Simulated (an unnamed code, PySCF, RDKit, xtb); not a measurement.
# HfI2F2: which of the isomers drawn lies lowest?

A sample of isomers of HfI2F2 is drawn. Aim: find which of them has the lowest free energy at 298.15 K, then its properties. The sample is small against all isomers, and the most stable one of this formula need not be in it. One structure proposed beforehand is put among the starts (marked given), to see whether the search confirms or beats it.

The funnel: GFN2-xTB relaxations, single points with a density functional, relaxations at PBE0-D4/def2-SVP, harmonic vibrations (at GFN2-xTB), and a last energy at a higher level. All values are calculated.

1 further run of the same task is left out (set aside as unsound or not needed).

## (1) Drawing up candidates

Isomers were drawn by moving bonds and hydrogen atoms under normal valences; this is a sample, not all of them. O–O, O–halogen and N–halogen bonds and N–N–N chains are not drawn. That gives 1 candidate.

```csv
label,SMILES,spin
c305,[F][Hf]([F])([I])[I],singlet
```

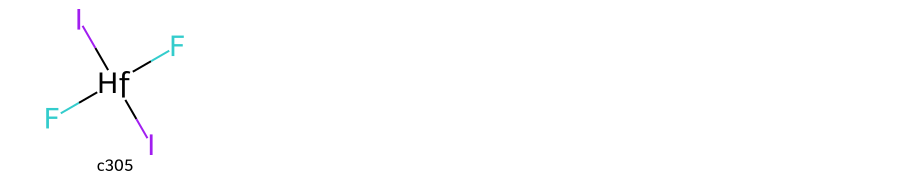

Structural formulas of the candidates.

Candidates are built by distance geometry, with a force field where one applies, in up to four conformers (letters a to d). 6 more come from a given structure, shaken or with two atoms exchanged.

## (2) Search with GFN2-xTB

All 8 starts are relaxed the same way. One of them, c823 (given structure shaken), in full:

Contents of start.xyz:

```xyz
5
c823
F      0.460158    -0.540207     2.256800
F      1.199147    -2.318533    -0.882284
Hf     0.152726     0.037264     0.211907
I     -2.235702    -0.772583    -1.414167
I      0.533019     2.875405    -0.178867
```

The run is started by

```sh
xtb start.xyz --gfn 2 --opt
```

The program printed, shortened:

```text
* xtb version 6.7.1
[...]
          :  # basis functions                  38          :
[...]
          :  # electrons                        32          :
[...]
          :  Hamiltonian                  GFN2-xTB          :
[...]
          :  net charge                          0          :
          :  unpaired electrons                  0          :
[...]
   *** convergence criteria satisfied after 61 iterations ***
[...]
   *** GEOMETRY OPTIMIZATION CONVERGED AFTER 19 ITERATIONS ***
[...]
   *** convergence criteria satisfied after 3 iterations ***
[...]
         ::                     SUMMARY                     ::
         :::::::::::::::::::::::::::::::::::::::::::::::::::::
         :: total energy             -18.927804618323 Eh    ::
         :: gradient norm              0.000213466648 Eh/a0 ::
         :: HOMO-LUMO gap              4.278973636125 eV    ::
         ::.................................................::
         :: SCC energy               -18.963922287419 Eh    ::
         :: -> isotropic ES           -0.009781155599 Eh    ::
         :: -> anisotropic ES         -0.007308977477 Eh    ::
         :: -> anisotropic XC         -0.029006569777 Eh    ::
         :: -> dispersion             -0.004142087526 Eh    ::
         :: repulsion energy           0.036117669096 Eh    ::
         :: add. restraining           0.000000000000 Eh    ::
         :: total charge               0.000000000000 e     ::
         :::::::::::::::::::::::::::::::::::::::::::::::::::::
[...]
        16        2.0000           -0.4691540             -12.7663 (HOMO)
        17                         -0.3119046              -8.4874 (LUMO)
[...]
     #   Z          covCN         q      C6AA      α(0)
     1   9 F        0.638    -0.452    14.225     4.451
     2   9 F        0.638    -0.452    14.225     4.451
     3  72 Hf       2.857     1.204   128.442    24.405
     4  53 I        0.791    -0.150   382.636    33.769
     5  53 I        0.791    -0.150   382.630    33.769
[...]
     #   Z sym  total        # sym  WBO       # sym  WBO       # sym  WBO
 ---------------------------------------------------------------------------
     1   9 F    0.946 --     3 Hf   0.777
     2   9 F    0.946 --     3 Hf   0.777
     3  72 Hf   3.596 --     5 I    1.021     4 I    1.021     1 F    0.777
                             2 F    0.777
     4  53 I    1.232 --     3 Hf   1.021
     5  53 I    1.232 --     3 Hf   1.021
 ---------------------------------------------------------------------------
[...]
molecular dipole:
                 x           y           z       tot (Debye)
 q only:       -0.737       0.821      -0.501
   full:        0.322      -0.356       0.218       1.341
molecular quadrupole (traceless):
[...]
          | TOTAL ENERGY              -18.927804618323 Eh   |
          | GRADIENT NORM               0.000213466648 Eh/α |
          | HOMO-LUMO GAP               4.278973636125 eV   |
           -------------------------------------------------
[...]
```

## (3) Distinct minima at GFN2-xTB

6 of the 8 relaxations converged; 4 ended on a minimum already found. 2 distinct structures remain:

```csv
label,start,SMILES after,spin,energy (kcal/mol)
c305b,drawn,[F][Hf]([F])([I])[I],singlet,0.0
c265,altered,[F][Hf]([F])([I])[I],triplet,85.3
```

GFN2-xTB has no spin polarisation, so it can't rank spin states and is rough for open shells.

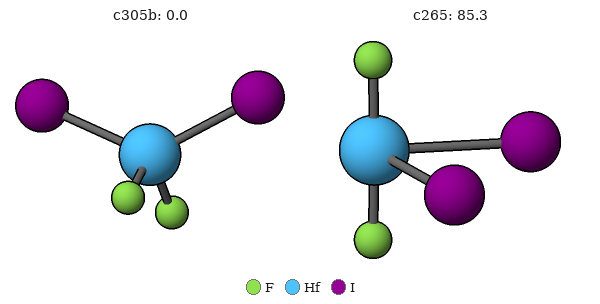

The 2 lowest minima that did not fall apart, with their GFN2-xTB energies in kcal/mol.

## (4) Second filter: single points

A choice of the minima (the low ones first, few conformers of a pattern, up to a cap) and the lowest that fell apart get a single point at r2SCAN-D4/def2-SVP on the tight-binding geometry. The first, c305b:

Contents of input.yaml:

```yaml
crystal:
  periodic: [false, false, false]
  atoms:
    - symbol: F
      position_ang: [-3.039466, -1.214960, 0.413446]
    - symbol: F
      position_ang: [-2.457519, 1.556996, -0.464536]
    - symbol: Hf
      position_ang: [-1.988273, 0.257652, 0.751358]
    - symbol: I
      position_ang: [-2.875499, 1.195021, 3.123717]
    - symbol: I
      position_ang: [0.498060, -0.496940, 0.014138]
basis:
  gaussian: {orbitals: def2-SVP}
hamiltonian: {xc: {name: r2SCAN}, dispersion: d4}
scf: {lower_state_search: off}
output: {orbitals: {seedname: orbitals}}
```

The run is started by

```sh
dft run input.yaml --threads 2 --pin off --max-ram 5220MiB --events-out events.jsonl --progress --plain --runs-dir runs
```

The program printed, shortened:

```text
Warning: RAYON_NUM_THREADS=2 ignored (pool sized by the plan → 2); use --threads N
Functional definition: r2SCAN
  name "r2SCAN"
[...]
1242 factors; their error is unknown
[...]
mean field -22950.82016542 eV, -843.4270844546 hartree, gradient 5.1e-6 eV, S^2 0.000000; 0 other end points of the search recorded, 0 dependent functions left out
reference -22950.82018523 eV, -843.4270851826 hartree; 40, 40 occupied and 72, 72 virtual orbitals, 1242 factors
Total energy: -22950.85759394 eV, -843.4284599274 hartree
Checks for a lower state left out: stability, starts, cluster_reference, orbital_swaps, neighbouring_geometries, increment
```

It took 1.4 s on 2 threads of Intel Xeon 6975P-C (Granite Rapids), shared host.

Relative energies in kcal/mol, each column from its lowest structure that stays in one piece:

```csv
label,SMILES,spin,GFN2-xTB,r2SCAN-D4/def2-SVP
c305b,[F][Hf]([F])([I])[I],singlet,0.0,0.0
c265,[F][Hf]([F])([I])[I],triplet,85.3,105.2
```

## (5) Refinement at PBE0-D4/def2-SVP

2 candidates are relaxed at PBE0-D4/def2-SVP (chosen among the lowest in one piece, with other spins of them). The first, c305b:

Contents of input.yaml:

```yaml
basis:
  gaussian:
    orbitals: def2-SVP
crystal:
  periodic: [false, false, false]
  atoms:
    - {symbol: F, position_ang: [-3.039466, -1.214960, 0.413446]}
    - {symbol: F, position_ang: [-2.457519, 1.556996, -0.464536]}
    - {symbol: Hf, position_ang: [-1.988273, 0.257652, 0.751358]}
    - {symbol: I, position_ang: [-2.875499, 1.195021, 3.123717]}
    - {symbol: I, position_ang: [0.498060, -0.496940, 0.014138]}
scf:
  lower_state_search: off
hamiltonian:
  xc: {name: PBE0}
  dispersion: d4
relax:
  f_tol: 0.006
total_charge: 0
```

The run is started by

```sh
dft run input.yaml --threads 2 --pin off --max-ram 5220MiB --events-out events.jsonl --progress --plain --runs-dir runs
```

The program printed, shortened:

```text
Warning: RAYON_NUM_THREADS=2 ignored (pool sized by the plan → 2); use --threads N
[...]
Functional definition: PBE0
  name "PBE0"
[...]
1361 factors; integrals over basis functions are off by at most 2.7e-4 eV
[...]
mean field -22941.18410115 eV, -843.0729656242 hartree, gradient 8.8e-7 eV, S^2 0.000000; 0 other end points of the search recorded, 0 dependent functions left out
[...]
reference -22941.18414448 eV, -843.0729672166 hartree; 40, 40 occupied and 72, 72 virtual orbitals, 1361 factors
relax step   1: F+E_penalty+E_count = -22941.32694491 eV  Δ(F+E_penalty+E_count) = +0.000e0 eV  max|allowed force component| = 1.183e0 eV/Å  Δτ_max = 0.0000 Å  (16 SCF iters, accepted)
[...]
relax step   5: F+E_penalty+E_count = -22941.52288213 eV  Δ(F+E_penalty+E_count) = -1.387e-3 eV  max|allowed force component| = 1.812e-2 eV/Å  Δτ_max = 0.0098 Å  (21 SCF iters, accepted)
[...]
relax step   6: F+E_penalty+E_count = -22941.52289779 eV  Δ(F+E_penalty+E_count) = -1.565e-5 eV  max|allowed force component| = 8.262e-4 eV/Å  Δτ_max = 0.0013 Å  (22 SCF iters, accepted)
Total energy: -22941.52294203 eV, -843.0854177969 hartree
Atom 0 at    -3.163922    -1.279525     0.312826 Å, force    -0.000587    -0.000826    -0.000181 eV/Å
Atom 1 at    -2.560965     1.595496    -0.597661 Å, force    -0.000255     0.000732    -0.000683 eV/Å
Atom 2 at    -2.095847     0.245480     0.641527 Å, force     0.000536     0.000068     0.000579 eV/Å
Atom 3 at    -2.547998     1.134228     3.148443 Å, force    -0.000073     0.000120     0.000342 eV/Å
Atom 4 at     0.506035    -0.397910     0.332988 Å, force     0.000379    -0.000095    -0.000057 eV/Å
Dipole moment:     0.041876     0.004778     0.042820 e Å
Checks for a lower state left out: stability, starts, cluster_reference, orbital_swaps, neighbouring_geometries, increment
```

It took 15 s on 2 threads of Intel Xeon 6975P-C (Granite Rapids), shared host.

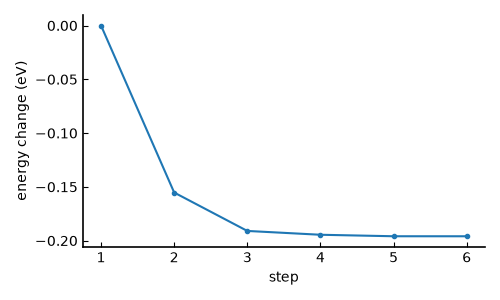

Energy along the run, all evaluated steps.

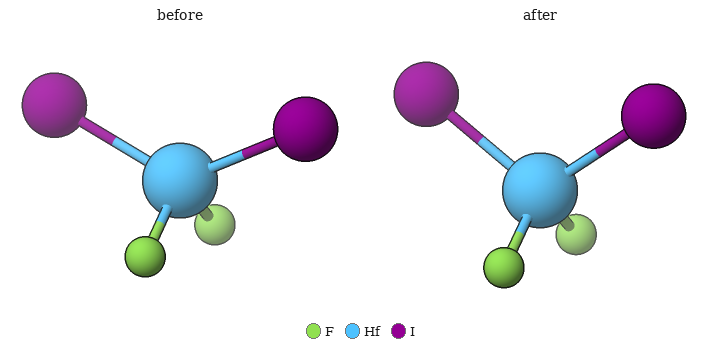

Before and after, at one scale.

After the run. Bond lengths: F1–Hf3 1.891 Å, F2–Hf3 1.891 Å, Hf3–I4 2.698 Å, Hf3–I5 2.698 Å. Angles: F1–Hf3–F2 108.8°, F1–Hf3–I4 109.4°, F1–Hf3–I5 109.4°, F2–Hf3–I4 109.4°, F2–Hf3–I5 109.4°, I4–Hf3–I5 110.3°.

## (6) The relaxed candidates

```csv
label,spin,r2SCAN-D4/def2-SVP (kcal/mol),"PBE0-D4/def2-SVP, relaxed (kcal/mol)",time
c305b,singlet,0.0,0.0,15 s
c265,triplet,105.2,66.5,46 s
```

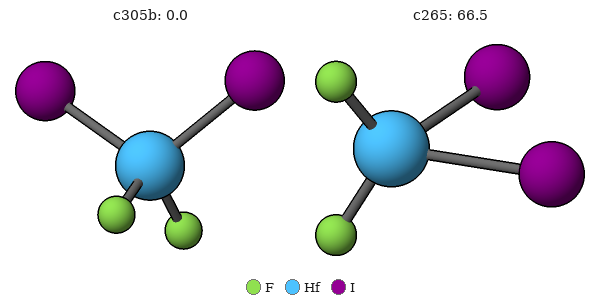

The relaxed structures, with energies at PBE0-D4/def2-SVP in kcal/mol.

## (7) Vibrations and thermal terms

The lowest few in one piece go on as finalists. In this search the thermal terms come from GFN2-xTB at its own nearest minimum. The first, c305b:

Contents of start.xyz:

```xyz
5
c305b
F     -3.163922    -1.279525     0.312826
F     -2.560965     1.595496    -0.597661
Hf    -2.095847     0.245480     0.641527
I     -2.547998     1.134228     3.148443
I      0.506035    -0.397910     0.332988
```

The run is started by

```sh
xtb start.xyz --gfn 2 --ohess tight
```

The program printed, shortened:

```text
* xtb version 6.7.1
[...]
          :  # basis functions                  38          :
[...]
          :  # electrons                        32          :
[...]
          :  Hamiltonian                  GFN2-xTB          :
[...]
          :  net charge                          0          :
          :  unpaired electrons                  0          :
[...]
   *** convergence criteria satisfied after 28 iterations ***
[...]
   *** GEOMETRY OPTIMIZATION CONVERGED AFTER 11 ITERATIONS ***
[...]
   *** convergence criteria satisfied after 3 iterations ***
[...]
         ::                     SUMMARY                     ::
         :::::::::::::::::::::::::::::::::::::::::::::::::::::
         :: total energy             -18.927804417089 Eh    ::
         :: gradient norm              0.000099576890 Eh/a0 ::
         :: HOMO-LUMO gap              4.278080277569 eV    ::
         ::.................................................::
         :: SCC energy               -18.963888117270 Eh    ::
         :: -> isotropic ES           -0.009781260814 Eh    ::
         :: -> anisotropic ES         -0.007318968524 Eh    ::
         :: -> anisotropic XC         -0.029003940655 Eh    ::
         :: -> dispersion             -0.004142696160 Eh    ::
         :: repulsion energy           0.036083700181 Eh    ::
         :: add. restraining           0.000000000000 Eh    ::
         :: total charge               0.000000000000 e     ::
         :::::::::::::::::::::::::::::::::::::::::::::::::::::
[...]
        16        2.0000           -0.4691863             -12.7672 (HOMO)
        17                         -0.3119692              -8.4891 (LUMO)
[...]
     #   Z          covCN         q      C6AA      α(0)
     1   9 F        0.638    -0.452    14.225     4.451
     2   9 F        0.638    -0.452    14.225     4.451
     3  72 Hf       2.857     1.204   128.437    24.404
     4  53 I        0.791    -0.150   382.644    33.769
     5  53 I        0.791    -0.150   382.638    33.769
[...]
          | TOTAL ENERGY              -18.927804417097 Eh   |
          | TOTAL ENTHALPY            -18.914484211234 Eh   |
          | TOTAL FREE ENERGY         -18.961037471802 Eh   |
          | GRADIENT NORM               0.000099593042 Eh/α |
[...]
```

## (8) Zero-point energy and free-energy terms

As xtb prints them, at 298.15 K, with its own treatment of low modes:

```csv
label,SMILES,spin,lowest mode (cm⁻¹),zero-point (kcal/mol),G − E (kcal/mol)
c305b,[F][Hf]([F])([I])[I],singlet,24,2.7,-20.9
c265,[F][Hf]([F])([I])[I] ‡,triplet,73,2.6,-21.2
```

‡ marks the bonded skeleton alone, with all bonds drawn single: no Lewis structure was assigned that passes a check against the bond lengths.

## (9) Energies at the top level

Each finalist gets a single point at CCSD(T)/def2-SVP + MP2/def2-TZVPP - MP2/def2-SVP.

c305b, CCSD(T)/def2-SVP:

Contents of input.yaml:

```yaml
crystal:
  periodic: [false, false, false]
  atoms:
    - {symbol: F, position_ang: [-3.163922, -1.279525, 0.312826]}
    - {symbol: F, position_ang: [-2.560965, 1.595496, -0.597661]}
    - {symbol: Hf, position_ang: [-2.095847, 0.245480, 0.641527]}
    - {symbol: I, position_ang: [-2.547998, 1.134228, 3.148443]}
    - {symbol: I, position_ang: [0.506035, -0.397910, 0.332988]}
basis:
  gaussian:
    orbitals: def2-SVP
correlation:
  method: ccsd_t
  frozen_orbitals: {I: 4, F: 1, Hf: 0}
```

The run is started by

```sh
dft run input.yaml --threads 2 --pin off --max-ram 5220MiB --events-out events.jsonl --progress --plain --runs-dir runs
```

The program printed, shortened:

```text
Warning: RAYON_NUM_THREADS=2 ignored (pool sized by the plan → 2); use --threads N
Functional definition: HF
  name "HF"
[...]
1244 factors; integrals over basis functions are off by at most 2.9e-4 eV
[...]
mean field -22852.35559201 eV, -839.8085781235 hartree, gradient 3.1e-6 eV, S^2 0.000000; 0 other end points of the search recorded, 0 dependent functions left out
10 core orbitals not correlated: weight in the atoms' cores, before any rotation towards them, 1.000 or more for the frozen orbitals, at most 0.000 for the correlated occupied ones
reference -22852.35559201 eV, -839.8085781235 hartree; 30, 30 occupied and 72, 72 virtual orbitals, 1244 factors
second order -22.54902540 eV of doubles, -0.00000000 eV of singles
cycle   1  -21.98844975 eV  change    5.6e-1 eV  update   1.7e-1
[...]
cycle   9  -22.70644778 eV  change   -2.8e-5 eV  update   3.3e-5
perturbative correction -0.63058665 eV, -0.0231736318 hartree
Total energy: -22875.69262643 eV, -840.6661983201 hartree
```

Wall time 9.6 s (2 threads of Intel Xeon 6975P-C (Granite Rapids), shared host); peak memory 0.58 GiB.

## (10) c305b at MP2/def2-TZVPP

Changes to input.yaml since step 9:

```diff
@@ -1 +1,4 @@
+basis:
+  gaussian:
+    orbitals: def2-TZVPP
 crystal:
@@ -8,7 +11,4 @@
     - {symbol: I, position_ang: [0.506035, -0.397910, 0.332988]}
-basis:
-  gaussian:
-    orbitals: def2-SVP
 correlation:
-  method: ccsd_t
+  method: mp2
   frozen_orbitals: {I: 4, F: 1, Hf: 0}
```

The run is started by

```sh
dft run input.yaml --threads 2 --pin off --max-ram 5220MiB --events-out events.jsonl --progress --plain --runs-dir runs
```

The program printed:

```text
Warning: RAYON_NUM_THREADS=2 ignored (pool sized by the plan → 2); use --threads N
[... 2 set-up lines as earlier in the session ...]
  exchange = exact_x
  correlation = 0
1737 factors; integrals over basis functions are off by at most 6.2e-4 eV
mean field evaluation 1: about -22855.7461 eV, gradient 4.9e1 eV
mean field evaluation 2: about -22855.8236 eV, gradient 4.9e1 eV
mean field evaluation 4: about -22860.3907 eV, gradient 2.8e0 eV
mean field evaluation 8: about -22860.4352 eV, gradient 3.3e-1 eV
mean field evaluation 16: about -22860.4362 eV, gradient 2.7e-6 eV
mean field -22860.43624295 eV, -840.1055365683 hartree, gradient 2.7e-6 eV, S^2 0.000000; 0 other end points of the search recorded, 0 dependent functions left out
10 core orbitals not correlated: weight in the atoms' cores, before any rotation towards them, 1.000 or more for the frozen orbitals, at most 0.000 for the correlated occupied ones
reference -22860.43624295 eV, -840.1055365683 hartree; 30, 30 occupied and 178, 178 virtual orbitals, 1737 factors
second order -49.17221562 eV of doubles, -0.00000000 eV of singles
Total energy: -22909.60845857 eV, -841.9125821622 hartree
```

Run time: 4.8 s. Hardware: 2 threads of Intel Xeon 6975P-C (Granite Rapids), shared host; peak memory 0.64 GiB.

## (11) c265 at CCSD(T)/def2-SVP

Contents of input.yaml:

```yaml
crystal:
  periodic: [false, false, false]
  atoms:
    - symbol: F
      position_ang: [0.700697, -0.669899, 1.882298]
    - symbol: F
      position_ang: [1.256255, -1.547416, -1.165447]
    - symbol: Hf
      position_ang: [0.284776, -0.444597, 0.040776]
    - symbol: I
      position_ang: [-2.511511, 0.027404, -0.604841]
    - symbol: I
      position_ang: [-0.252582, 2.274617, -0.840106]
basis:
  gaussian:
    orbitals: def2-SVP
total_charge: 0
magnetization:
  spin_polarized: true
  initial_magnetization: 2
correlation:
  method: ccsd_t
  frozen_orbitals: {I: 4, F: 1, Hf: 0}
scf:
  omitted_lower_state_checks: [cluster_reference]
```

The run is started by

```sh
dft run input.yaml --threads 2 --pin off --max-ram 5220MiB --events-out events.jsonl --progress --plain --runs-dir runs
```

The program printed, shortened:

```text
Warning: RAYON_NUM_THREADS=2 ignored (pool sized by the plan → 2); use --threads N
[... 2 set-up lines as earlier in the session ...]
[...]
1246 factors; integrals over basis functions are off by at most 4.1e-4 eV
[...]
mean field -22849.64184479 eV, -839.7088497524 hartree, gradient 8.4e-6 eV, S^2 2.017860; 9 other end points of the search recorded, 0 dependent functions left out
10 core orbitals not correlated: weight in the atoms' cores, before any rotation towards them, 1.000 or more for the frozen orbitals, at most 0.000 for the correlated occupied ones
reference -22849.64184479 eV, -839.7088497524 hartree; 31, 29 occupied and 71, 73 virtual orbitals, 1246 factors
second order -21.91023700 eV of doubles, -0.00000000 eV of singles
cycle   1  -21.62165807 eV  change    2.9e-1 eV  update   1.5e-1
[...]
cycle  13  -22.30627048 eV  change   -7.4e-6 eV  update   1.6e-5
perturbative correction -0.55935145 eV, -0.0205557866 hartree
Total energy: -22872.50746672 eV, -840.5491458596 hartree
Checks for a lower state left out: cluster_reference
```

It took 35 s on 2 threads of Intel Xeon 6975P-C (Granite Rapids), shared host; peak memory 1.4 GiB.

## (12) Putting it together

Energies in kcal/mol from c305b; G adds the thermal terms to the CCSD(T)/def2-SVP + MP2/def2-TZVPP - MP2/def2-SVP energy. The columns left of the relaxed level are at the tight-binding geometries.

```csv
label,SMILES,spin,r2SCAN-D4/def2-SVP,PBE0-D4/def2-SVP,HF/def2-SVP,MP2/def2-SVP,CCSD(T)/def2-SVP + MP2/def2-TZVPP - MP2/def2-SVP,G,share at equilibrium,T1
c305b,[F][Hf]([F])([I])[I],singlet,0.0,0.0,0.0,0.0,0.0,0.0,100.0 %,0.014
c265,[F][Hf]([F])([I])[I] ‡,triplet,105.2,66.5,62.6,77.3,75.1,74.7,< 0.1 %,0.016
```

‡ marks the bonded skeleton alone, with all bonds drawn single: no Lewis structure was assigned that passes a check against the bond lengths.

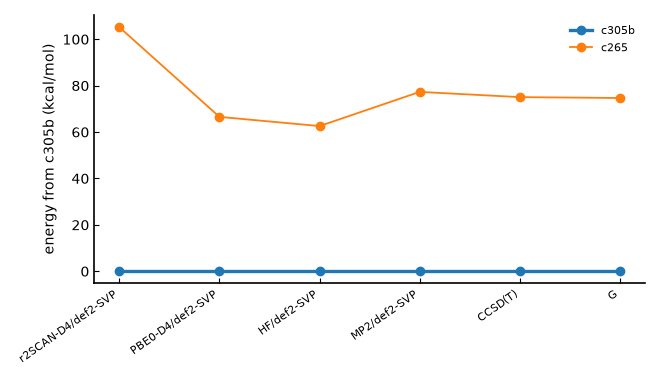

The finalists at each level, measured from c305b.

Lowest found: c305b, `[F][Hf]([F])([I])[I]`, a singlet. Bond lengths: F1–Hf3 1.891 Å, F2–Hf3 1.891 Å, Hf3–I4 2.698 Å, Hf3–I5 2.698 Å. Angles: F1–Hf3–F2 108.8°, F1–Hf3–I4 109.4°, F1–Hf3–I5 109.4°, F2–Hf3–I4 109.4°, F2–Hf3–I5 109.4°, I4–Hf3–I5 110.3°.

```xyz
5

F    -3.1639   -1.2795    0.3128
F    -2.5610    1.5955   -0.5977
Hf   -2.0958    0.2455    0.6415
I    -2.5480    1.1342    3.1484
I     0.5060   -0.3979    0.3330
```

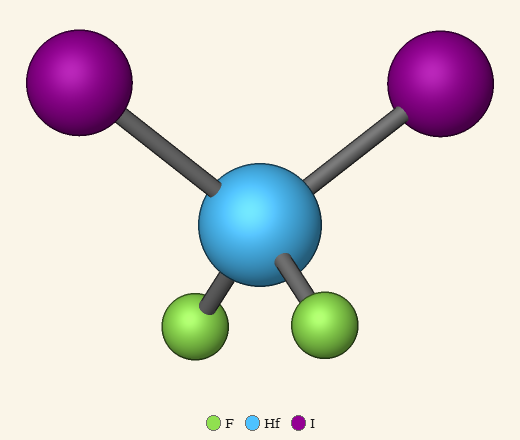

The lowest structure found, seen from a chosen angle (fluorine green, hafnium blue, iodine purple).

(Part 1 of 2 ends here.)
